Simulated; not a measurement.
# O: geometry relaxation

The run: geometry relaxation of O (Pm-3m, 1 atom in the cell). Method and program: DFT, PBE, PAW with the program's default frozen-core files, scalar-relativistic, no spin polarisation.

The structure was built on a prototype by a generator; it need not be a known phase. Its volume is 0.63 times that of the source entry. It belongs to a series of runs on one base structure; here: sc relaxed under pressure, PAW files. Figures and captions count atoms from 1; the log counts them from 0 in places.

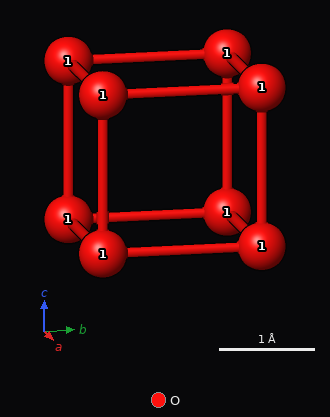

Figure 1. The structure as given in the input (ball-and-stick view of the cell of the calculation, seen slightly off an axis; atoms are numbered from 1 in the order of the input). Near neighbours in the crystal (not all of them lie inside the picture): O has 6 O at 1.71 Å.

Input file:
```yaml
crystal:
  lattice:
    - [1.711443614, 0.0, 0.0]
    - [0.0, 1.711443614, 0.0]
    - [0.0, 0.0, 1.711443614]
  atoms:
    - { symbol: O, position: [0.0, 0.0, 0.0] }
kpoints:
  mp_grid: { grid: [20, 20, 20] }
scf:
  occupations: { method: fermi_dirac, width: 0.05 }
hamiltonian:
  xc: pbe
  pseudopotentials: { kind: paw }
output:
  forces: true
  stress: true
  eigenvalues: true
  write_density: true
  write_potential: true
  elf: true
  volumetric_format: npy
relax:
  f_tol: 0.005
  max_steps: 40
  cell: { p_target: 210.0, stress_tol: 0.105 }
```

Run on 1 thread of Intel Xeon (Sapphire Rapids), 64 GiB of memory available, shared host.

Run as:
```bash
dft run input.yaml --threads 1 --pin off --max-ram 3584MiB --backend cpu --events-out ev --progress --plain --runs-dir out
```

Log:
```
Engine: dft, x86_64-unknown-linux-gnu
Pseudopotentials: kind: paw
Pseudopotential: O, paw, valence charge 6, recommended cutoff 420 eV (normal), O.paw
Functional definition: PBE
  parameter kappa = 0.804
  parameter beta = 0.06672455060314922
  exchange = pbe_x(kappa = kappa, mu = beta*pi^2/3)
  correlation = pbe_c(beta = beta)
Crystal: 1 atoms, lattice volume = 5.013 Å³
Basis set: ecut = 420 eV, 93 PW (Γ), exchange–correlation on 24×24×24 points (8 copies of the dense FFT grid, shifted against one another)
Bands: 7, of which v1, the nominal top of the filled ones, is band 3 counted from 1 (2 counted from 0)
Symmetry: 48 space group operations
Space group: Pm-3m (ITA 221), of the structure as read, at distance tolerance 1.7e-5 Å
k-points: 286 of 8000
Non-local potential: O, projectors of the file, l = 0: 2, l = 1: 2, l = 2: 1
PAW form: soft (Blöchl's): semilocal exchange-correlation on the pseudo side does not see the compensation charge
PAW one-centre angular grid: O, 110 points (default); XC on 64 Gauss nodes
Initial density: superposition of atomic densities (neutral atoms: chi_scale 0, normalization atom), corrected by the library's trained network
Initial wavefunctions: pseudopotential atomic-orbital guess
Functional: x = pbe(κ = 0.804, μ = 0.2195149727645171), c = pbe(β = 0.06672455060314922)
SCF iter   1: F=—  HF=-561.736049 eV  |F-HF|=—  |Δ(HF+E_count)|=         —  Δρ=3.12e-3  dr2=1.50e-4  ethr=1.77e-3  ⟨swp⟩=5.0  Hψ=14156  notcnv=0
preconditioner: auto → none  [metal: Δε(μ)=0.010 eV  Ē_g=33.861 eV  σ=0.050 eV  W_gap=0.05  n_scr=0 (ndim 8)  ℏωp=40.6 eV  f_vac=0.000  D(μ)=0.39/eV (n_scr^D=6)]
SCF iter   2: F=—  HF=-561.736640 eV  |F-HF|=—  |Δ(HF+E_count)|=   5.91e-4  Δρ=1.19e-3  dr2=1.88e-5  ethr=2.50e-6  ⟨swp⟩=2.4  Hψ=5250  notcnv=0
SCF iter   3: F=—  HF=-561.736189 eV  |F-HF|=—  |Δ(HF+E_count)|=   4.51e-4  Δρ=3.30e-4  dr2=1.45e-6  ethr=3.14e-7  ⟨swp⟩=2.0  Hψ=3101  notcnv=0
iter 4 did not close the SCF: its close was put off for the readings that it lacked (scf_convergence_deferred on its scf_iter line)
SCF iter   4: F=-561.736201 eV  HF=-561.736201 eV  |F-HF|=3.86e-8  |Δ(HF+E_count)|=   1.17e-5  Δρ=5.96e-5  dr2=6.53e-8  ethr=2.42e-8  ⟨swp⟩=2.1  Hψ=2814  notcnv=0
iter 5 did not close the SCF: its close was put off for the readings that it lacked (scf_convergence_deferred on its scf_iter line)
SCF iter   5: F=-561.736201 eV  HF=-561.736201 eV  |F-HF|=2.96e-9  |Δ(HF+E_count)|=   6.24e-8  Δρ=1.44e-5  dr2=4.84e-9  ethr=1.09e-9  ⟨swp⟩=2.1  Hψ=2798  notcnv=0
SCF iter   6: F=-561.736201 eV  HF=-561.736201 eV  |F-HF|=4.87e-10  |Δ(HF+E_count)|=   1.42e-9  Δρ=5.40e-6  dr2=7.16e-10  ethr=8.07e-11  ⟨swp⟩=3.9  Hψ=7878  notcnv=0
SCF 1 converged in 6 iterations: F = -561.736201 eV  dr2 = 7.16e-10
  greatest PAW one-centre occupation: 0.921 electrons in one spin orbital (limit 2), on the O atom at site 0 (counted from 0), in its partial waves of l = 0
relax step   1: F+E_penalty+E_count = -561.73620066 eV  Δ(F+E_penalty+E_count) = +0.000e0 eV  max|allowed force component| = 0.000e0 eV/Å  Δτ_max = 0.0000 Å  P = +218.082 GPa  Ω = 5.013 Å³  (6 SCF iters, dr2 threshold 1.00e-7 eV, accepted)
Crystal: 1 atoms, lattice volume = 5.057 Å³
Initial density: handed on by an earlier stage of this run
Initial wavefunctions: those handed on with the density
iter 1 solved again at ethr=2.47e-6 eV; its pass at ethr=3.10e-3 eV (dr2=1.48e-4 eV) is discarded
SCF iter   1: F=—  HF=-561.794924 eV  |F-HF|=—  |Δ(HF+E_count)|=         —  Δρ=2.30e-3  dr2=1.48e-4  ethr=2.47e-6  ⟨swp⟩=1.0  Hψ=17618  notcnv=0
preconditioner: auto → none  [metal: Δε(μ)=0.013 eV  Ē_g=33.699 eV  σ=0.050 eV  W_gap=0.07  n_scr=0 (ndim 8)  ℏωp=40.4 eV  f_vac=0.000  D(μ)=0.38/eV (n_scr^D=6)]
SCF iter   2: F=—  HF=-561.794874 eV  |F-HF|=—  |Δ(HF+E_count)|=   5.01e-5  Δρ=5.75e-4  dr2=1.08e-5  ethr=2.47e-6  ⟨swp⟩=1.9  Hψ=2710  notcnv=0
SCF iter   3: F=—  HF=-561.794170 eV  |F-HF|=—  |Δ(HF+E_count)|=   7.04e-4  Δρ=1.28e-4  dr2=3.33e-7  ethr=1.80e-7  ⟨swp⟩=2.1  Hψ=2860  notcnv=0
SCF iter   4: F=-561.794170 eV  HF=-561.794170 eV  |F-HF|=1.87e-9  |Δ(HF+E_count)|=   3.12e-7  Δρ=1.94e-5  dr2=6.43e-9  ethr=1.67e-9  ⟨swp⟩=7.8  Hψ=11962  notcnv=0
SCF 2 converged in 4 iterations: F = -561.794170 eV  dr2 = 6.43e-9
  greatest PAW one-centre occupation: 0.920 electrons in one spin orbital (limit 2), on the O atom at site 0 (counted from 0), in its partial waves of l = 0
relax step   2: F+E_penalty+E_count = -561.79417024 eV  Δ(F+E_penalty+E_count) = -5.797e-2 eV  max|allowed force component| = 0.000e0 eV/Å  Δτ_max = 0.0000 Å  P = +209.851 GPa  Ω = 5.057 Å³  energy of the carried Pulay correction = -6.246e-4 eV  (4 SCF iters, dr2 threshold 1.00e-7 eV, accepted)
Crystal: 1 atoms, lattice volume = 5.056 Å³
iter 1 solved again at ethr=3.54e-9 eV; its pass at ethr=3.10e-3 eV (dr2=2.12e-7 eV) is discarded
SCF iter   1: F=—  HF=-561.793832 eV  |F-HF|=—  |Δ(HF+E_count)|=         —  Δρ=1.05e-4  dr2=2.17e-7  ethr=3.54e-9  ⟨swp⟩=1.0  Hψ=16717  notcnv=0
preconditioner: auto → none  [metal: Δε(μ)=0.013 eV  Ē_g=33.705 eV  σ=0.050 eV  W_gap=0.07  n_scr=0 (ndim 8)  ℏωp=40.5 eV  f_vac=0.000  D(μ)=0.38/eV (n_scr^D=6)]
SCF iter   2: F=—  HF=-561.793129 eV  |F-HF|=—  |Δ(HF+E_count)|=   7.03e-4  Δρ=2.46e-5  dr2=6.72e-9  ethr=9.31e-10  ⟨swp⟩=5.1  Hψ=9939  notcnv=0
SCF iter   3: F=-561.793129 eV  HF=-561.793129 eV  |F-HF|=2.17e-9  |Δ(HF+E_count)|=   3.60e-9  Δρ=1.38e-5  dr2=1.90e-9  ethr=1.12e-10  ⟨swp⟩=4.0  Hψ=7386  notcnv=0
SCF 3 converged in 3 iterations: F = -561.793129 eV  dr2 = 1.90e-9
relax step   3: F+E_penalty+E_count = -561.79312887 eV  Δ(F+E_penalty+E_count) = +1.041e-3 eV  max|allowed force component| = 0.000e0 eV/Å  Δτ_max = 0.0000 Å  P = +210.002 GPa  Ω = 5.056 Å³  energy of the carried Pulay correction = -6.132e-4 eV  (3 SCF iters, dr2 threshold 5.58e-8 eV, accepted)
Initial wavefunctions: pseudopotential atomic-orbital guess (no wavefunctions were taken with the density)
iter 1 solved again at ethr=1.67e-7 eV; its pass at ethr=3.10e-3 eV (dr2=1.00e-5 eV) is discarded
SCF iter   1: F=—  HF=-561.794601 eV  |F-HF|=—  |Δ(HF+E_count)|=         —  Δρ=1.61e-4  dr2=2.52e-7  ethr=1.67e-7  ⟨swp⟩=2.1  Hψ=19419  notcnv=0
preconditioner: auto → none  [metal: Δε(μ)=0.013 eV  Ē_g=33.705 eV  σ=0.050 eV  W_gap=0.06  n_scr=0 (ndim 8)  ℏωp=40.5 eV  f_vac=0.000  D(μ)=0.38/eV (n_scr^D=6)]
SCF iter   2: F=—  HF=-561.793900 eV  |F-HF|=—  |Δ(HF+E_count)|=   7.01e-4  Δρ=9.50e-5  dr2=6.97e-8  ethr=4.20e-9  ⟨swp⟩=2.0  Hψ=2882  notcnv=0
SCF iter   3: F=—  HF=-561.793900 eV  |F-HF|=—  |Δ(HF+E_count)|=   7.47e-8  Δρ=4.47e-5  dr2=1.50e-8  ethr=1.16e-9  ⟨swp⟩=1.0  Hψ=2002  notcnv=0
SCF iter   4: F=-561.793900 eV  HF=-561.793900 eV  |F-HF|=4.09e-12  |Δ(HF+E_count)|=   2.20e-8  Δρ=6.10e-7  dr2=6.53e-12  ethr=1.00e-12  ⟨swp⟩=3.5  Hψ=7638  notcnv=0
SCF 4 converged in 4 iterations: F = -561.793900 eV  dr2 = 6.53e-12
relax step   4: F+E_penalty+E_count = -561.79390010 eV  Δ(F+E_penalty+E_count) = -7.712e-4 eV  max|allowed force component| = 0.000e0 eV/Å  Δτ_max = 0.0000 Å  P = +210.270 GPa  Ω = 5.056 Å³  stress off target by 2.70e-1 GPa  SCF on the basis re-selected at this cell (its energy is not comparable with the rows above)  (4 SCF iters)
basis re-selected at this cell: Δ(F+E_penalty+E_count) = -7.712e-4 eV, ΔP = +0.268 GPa vs the last step (what re-selecting the basis moved, of the pressure what is left beyond the Pulay correction that the steps carried, after the strain that the cell walked since its last selection, with what the two solves' SCF thresholds leave and, on support functions, any second-order correction that the steps lacked; it is no measure of the basis error at this ecutwfc). This SCF's stress stands 2.70e-1 GPa from its target on what of the cell is left free (relax.cell.stress_tol is 1.05e-1 GPa) and its largest allowed force component is 0.00e0 eV/Å (relax.f_tol is 5.00e-3 eV/Å): not within both, so this SCF does not close the relaxation
iter 1 solved again at ethr=1.62e-9 eV; its pass at ethr=3.10e-3 eV (dr2=9.73e-8 eV) is discarded
SCF iter   1: F=—  HF=-561.796461 eV  |F-HF|=—  |Δ(HF+E_count)|=         —  Δρ=7.46e-5  dr2=9.60e-8  ethr=1.62e-9  ⟨swp⟩=1.6  Hψ=17064  notcnv=0
preconditioner: auto → none  [metal: Δε(μ)=0.012 eV  Ē_g=33.700 eV  σ=0.050 eV  W_gap=0.06  n_scr=0 (ndim 8)  ℏωp=40.4 eV  f_vac=0.000  D(μ)=0.38/eV (n_scr^D=6)]
SCF iter   2: F=—  HF=-561.795760 eV  |F-HF|=—  |Δ(HF+E_count)|=   7.01e-4  Δρ=4.50e-5  dr2=4.63e-8  ethr=1.60e-9  ⟨swp⟩=8.9  Hψ=13030  notcnv=0
SCF iter   3: F=-561.795760 eV  HF=-561.795760 eV  |F-HF|=1.10e-9  |Δ(HF+E_count)|=   7.24e-9  Δρ=1.07e-5  dr2=8.72e-10  ethr=7.71e-10  ⟨swp⟩=3.9  Hψ=7981  notcnv=0
SCF 5 converged in 3 iterations: F = -561.795760 eV  dr2 = 8.72e-10
relax step   5: F+E_penalty+E_count = -561.79575972 eV  Δ(F+E_penalty+E_count) = -1.860e-3 eV  max|allowed force component| = 0.000e0 eV/Å  Δτ_max = 0.0000 Å  P = +210.010 GPa  Ω = 5.057 Å³  energy of the carried Pulay correction = -2.006e-5 eV  (3 SCF iters, dr2 threshold 1.00e-7 eV, accepted)
iter 1 solved again at ethr=1.44e-7 eV; its pass at ethr=3.10e-3 eV (dr2=8.64e-6 eV) is discarded
SCF iter   1: F=—  HF=-561.796461 eV  |F-HF|=—  |Δ(HF+E_count)|=         —  Δρ=5.55e-5  dr2=4.14e-8  ethr=1.44e-7  ⟨swp⟩=2.1  Hψ=19438  notcnv=0
SCF iter   2: F=—  HF=-561.795760 eV  |F-HF|=—  |Δ(HF+E_count)|=   7.01e-4  Δρ=3.68e-5  dr2=1.92e-8  ethr=6.91e-10  ⟨swp⟩=2.7  Hψ=3133  notcnv=0
SCF iter   3: F=—  HF=-561.795760 eV  |F-HF|=—  |Δ(HF+E_count)|=   2.52e-9  Δρ=2.44e-5  dr2=7.40e-9  ethr=3.21e-10  ⟨swp⟩=1.0  Hψ=2002  notcnv=0
SCF iter   4: F=—  HF=-561.795760 eV  |F-HF|=—  |Δ(HF+E_count)|=   2.73e-9  Δρ=1.56e-5  dr2=2.91e-9  ethr=1.23e-10  ⟨swp⟩=1.0  Hψ=2002  notcnv=0
SCF iter   5: F=—  HF=-561.795760 eV  |F-HF|=—  |Δ(HF+E_count)|=   1.54e-9  Δρ=8.09e-6  dr2=7.92e-10  ethr=4.85e-11  ⟨swp⟩=1.0  Hψ=2008  notcnv=0
SCF iter   6: F=—  HF=-561.795760 eV  |F-HF|=—  |Δ(HF+E_count)|=  3.18e-10  Δρ=5.15e-6  dr2=3.22e-10  ethr=1.32e-11  ⟨swp⟩=1.0  Hψ=2002  notcnv=0
SCF iter   7: F=—  HF=-561.795760 eV  |F-HF|=—  |Δ(HF+E_count)|=  1.84e-10  Δρ=1.93e-6  dr2=4.50e-11  ethr=5.36e-12  ⟨swp⟩=1.2  Hψ=2152  notcnv=0
SCF iter   8: F=-561.795760 eV  HF=-561.795760 eV  |F-HF|=1.25e-12  |Δ(HF+E_count)|=  2.88e-11  Δρ=4.21e-7  dr2=2.18e-12  ethr=1.00e-12  ⟨swp⟩=4.2  Hψ=5503  notcnv=0
SCF 6 converged in 8 iterations: F = -561.795760 eV  dr2 = 2.18e-12
relax step   6: F+E_penalty+E_count = -561.79575972 eV  Δ(F+E_penalty+E_count) = -1.085e-10 eV  max|allowed force component| = 0.000e0 eV/Å  Δτ_max = 0.0000 Å  P = +210.013 GPa  Ω = 5.057 Å³  stress off target by 1.25e-2 GPa  SCF on the basis re-selected at this cell (its energy is not comparable with the rows above)  (8 SCF iters)
```

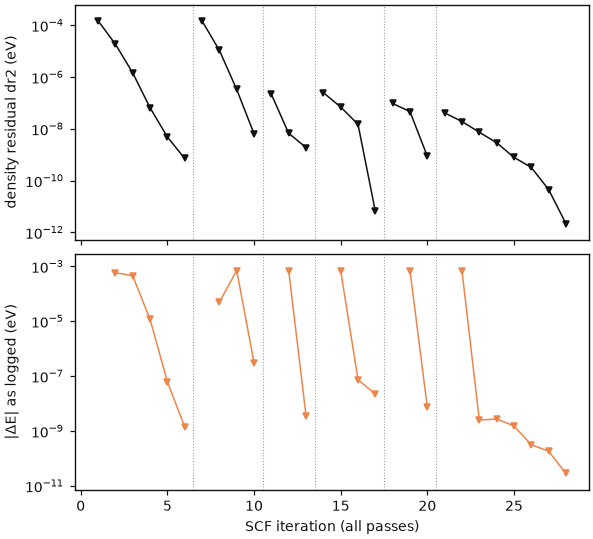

Figure 2. Convergence of the self-consistent field: density residual dr2 and size of the energy change against the SCF iteration. The dotted lines part the SCF passes of the relaxation: geometry steps, rejected trials and re-solves on a re-selected basis. The 6 passes take 3 to 8 iterations each, 28 in all.

```
basis re-selected at this cell: Δ(F+E_penalty+E_count) = -1.085e-10 eV, ΔP = +0.002 GPa vs the last step (what re-selecting the basis moved, of the pressure what is left beyond the Pulay correction that the steps carried, after the strain that the cell walked since its last selection, with what the two solves' SCF thresholds leave and, on support functions, any second-order correction that the steps lacked; it is no measure of the basis error at this ecutwfc). This SCF's stress stands 1.25e-2 GPa from its target on what of the cell is left free (relax.cell.stress_tol is 1.05e-1 GPa) and its largest allowed force component is 0.00e0 eV/Å (relax.f_tol is 5.00e-3 eV/Å): within both
SCF converged after 8 iterations
Free energy (F): -561.795760 eV
Harris-Foulkes:  -561.795760 eV  (|F-HF|=1.25e-12)
Internal energy: -561.792717 eV  (E = F + TS)
E sigma→0 (E₀):  -561.794239 eV
Entropy (-TS):   -0.003042 eV (-3.042 meV/atom)
Fermi energy:    15.114291 eV
--- Per-component energies (eV) ---
  E_band       = 22.710219
  E_kinetic    = 179.175590
  E_local      = -184.583763  (includes V_loc(G=0)·N_el)
  E_nonlocal   = 49.071659
  E_hartree    = 54.445063
  E_xc         = -74.982227
  E_vxc        = -95.901389  (∫ρ·V_xc dr)
  E_paw        = -156.484398  (= ΣΔE_a)
  E_vpaw       = -33.944302  (= ΣTr[D̂ρ^β])
  E_aug_tail   = 0.002283  (compensation charges beyond the density's cutoff)
  E_ewald      = -428.436925
  E_smearing   = -0.003042  (= −TS)
  E_closure    = 0.000000  (closes the sum)
  Σ components = -561.795760   (vs F -561.795760, Δ=0.00e0)
--- Forces (eV/Å), atoms counted from 1 ---
  atom   1  O      0.00000000    -0.00000000    -0.00000000
  max |Σ_I F_I| component: 5.14e-33 eV/Å
--- Stress (GPa, compression-positive) ---
      210.012515      -0.000000      -0.000000
       -0.000000     210.012515       0.000000
       -0.000000       0.000000     210.012515
  P = ⅓ Tr σ = 210.0125 GPa (2100.125 kbar)
--- Band table (eV; the first three rows and the last of 286) ---
  k-point 0: bands = ["-14.3851", "16.4982", "16.4982", "16.4982", "37.5746", "44.8497", "44.8497"]
  k-point 1: bands = ["-14.2889", "16.0472", "16.5407", "16.5407", "37.6777", "44.9640", "45.2278"]
  k-point 2: bands = ["-14.0015", "14.8002", "16.6657", "16.6657", "37.9499", "45.3060", "46.2521"]
  k-point 285: bands = ["4.3179", "8.6155", "8.6155", "8.6155", "36.4059", "36.4059", "36.4059"]
--- Relaxed structure (4 steps of the walk, 4 accepted, 2 SCFs on fresh bases) ---
  F+E_penalty+E_count = -561.79575972 eV   max|allowed force component| = 0.000e0 eV/Å   (the final SCF, on the basis selected at the relaxed cell)
  cell:  # Å, volume = 5.0574 Å³
    - [1.7164939776598127, -4.499478909787497e-34, -2.728400754548584e-34]
    - [-4.499478909787497e-34, 1.7164939776598127, 1.2839532962581572e-34]
    - [-2.728400754548584e-34, 1.2839532962581572e-34, 1.7164939776598127]
  atoms:
    - { symbol: O, position: [0.0, 0.0, 0.0] }
```

File rho_z.tsv:
```
# z_ang	rho[e/angstrom^3]
# format = dft-planar-average/11
# lattice	1.716493978	-0.000000000	-0.000000000
# lattice	-0.000000000	1.716493978	0.000000000
# lattice	-0.000000000	0.000000000	1.716493978
# sites	1
# site	8	0.000000000	0.000000000	0.000000000
0.000000	2.215917e0
0.143041	2.046491e0
0.286082	1.606031e0
0.429123	1.078220e0
0.572165	6.627677e-1
0.715206	4.344338e-1
0.858247	3.647752e-1
1.001288	4.344338e-1
1.144329	6.627677e-1
1.287370	1.078220e0
1.430412	1.606031e0
1.573453	2.046491e0
```

File v_z.tsv:
```
# z_ang	v_es[eV]	v_tot[eV]
# format = dft-planar-average/11
# xc	pbe
# density_cutoff_ev	1680
# datasets	O=:simpson_from_first_knot:soft
# lattice	1.716493978	-0.000000000	-0.000000000
# lattice	-0.000000000	1.716493978	0.000000000
# lattice	-0.000000000	0.000000000	1.716493978
# sites	1
# site	8	0.000000000	0.000000000	0.000000000
0.000000	-6.027042e0	-2.382756e1
0.143041	-4.704294e0	-2.219373e1
0.286082	-1.033660e0	-1.740211e1
0.429123	3.935164e0	-1.080613e1
0.572165	9.546586e0	-3.052140e0
0.715206	1.349943e1	2.664947e0
0.858247	1.425674e1	3.861168e0
1.001288	1.349943e1	2.664947e0
1.144329	9.546586e0	-3.052140e0
1.287370	3.935164e0	-1.080613e1
1.430412	-1.033660e0	-1.740211e1
1.573453	-4.704294e0	-2.219373e1
```

Trajectory as extended XYZ (Å, eV, eV/Å), 6 frames, from step=1 to step=6:
```
1
Lattice="1.7114 0.0000 0.0000 0.0000 1.7114 0.0000 0.0000 0.0000 1.7114" Properties=species:S:1:pos:R:3:forces:R:3 step=1 energy=-561.73620 pressure_GPa=218.08
O     0.0000    0.0000    0.0000    0.0000   0.0000   0.0000
1
Lattice="1.7164 0.0000 0.0000 0.0000 1.7164 0.0000 0.0000 0.0000 1.7164" Properties=species:S:1:pos:R:3:forces:R:3 step=2 energy=-561.79417 pressure_GPa=209.85
O     0.0000    0.0000    0.0000    0.0000   0.0000   0.0000
1
Lattice="1.7163 0.0000 0.0000 0.0000 1.7163 0.0000 0.0000 0.0000 1.7163" Properties=species:S:1:pos:R:3:forces:R:3 step=3 energy=-561.79313 pressure_GPa=210.00
O     0.0000    0.0000    0.0000    0.0000   0.0000   0.0000
1
Lattice="1.7163 0.0000 0.0000 0.0000 1.7163 0.0000 0.0000 0.0000 1.7163" Properties=species:S:1:pos:R:3:forces:R:3 step=4 energy=-561.79390 pressure_GPa=210.27
O     0.0000    0.0000    0.0000    0.0000   0.0000   0.0000
1
Lattice="1.7165 0.0000 0.0000 0.0000 1.7165 0.0000 0.0000 0.0000 1.7165" Properties=species:S:1:pos:R:3:forces:R:3 step=5 energy=-561.79576 pressure_GPa=210.01
O     0.0000    0.0000    0.0000    0.0000   0.0000   0.0000
1
Lattice="1.7165 0.0000 0.0000 0.0000 1.7165 0.0000 0.0000 0.0000 1.7165" Properties=species:S:1:pos:R:3:forces:R:3 step=6 energy=-561.79576 pressure_GPa=210.01
O     0.0000    0.0000    0.0000    0.0000   0.0000   0.0000
```

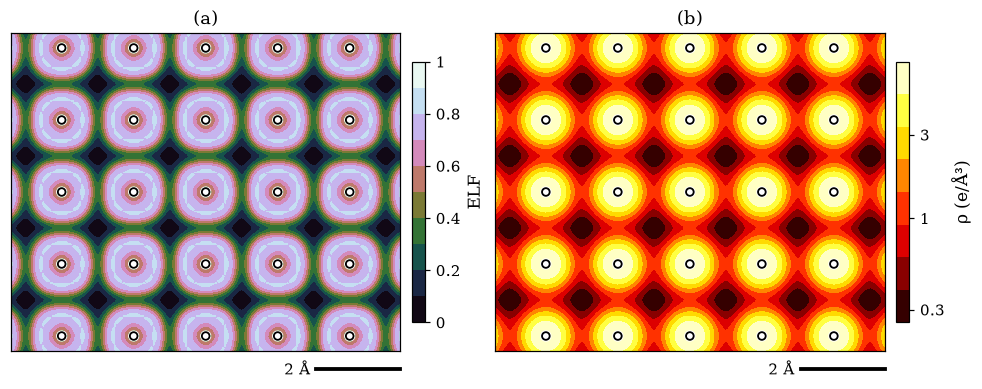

Figure 3. (a) ELF; (b) valence pseudo-density on the (001) plane of the conventional cell. Circles mark the nuclei in the plane (O). The section cuts through O sites. Away from the nuclei the density in this plane falls to 0.25 e/Å³ at its lowest. Core electrons are frozen (PAW), so the fields are smoothed inside the atomic spheres.

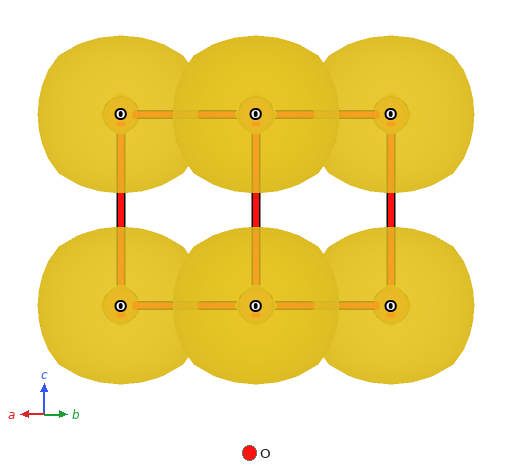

Figure 4. Isosurface of the electron localisation function at 0.55 (yellow), seen along [110]. Core shells and regions of very low density are left out. Sticks mark near contacts. The outline is the cell set on symmetry axes.

Summary:

```csv
quantity,value
outcome,converged
space group (tolerance 0.01 Å),Pm-3m (221)
electrons treated,6
free energy,−561.7958 eV
Fermi energy,15.114 eV
pressure,210.01 GPa
final volume,5.06 Å³
largest force (length of the vector) at the end,under 0.001 eV/Å
final cell,"a = 1.716 Å, b = 1.716 Å, c = 1.716 Å, α = 90.00°, β = 90.00°, γ = 90.00°"
wall time,5.7 s
peak memory,0.32 GiB
```

Notes:

The cell was relaxed to the target pressure of the input; what is minimised is then the enthalpy E + pV.
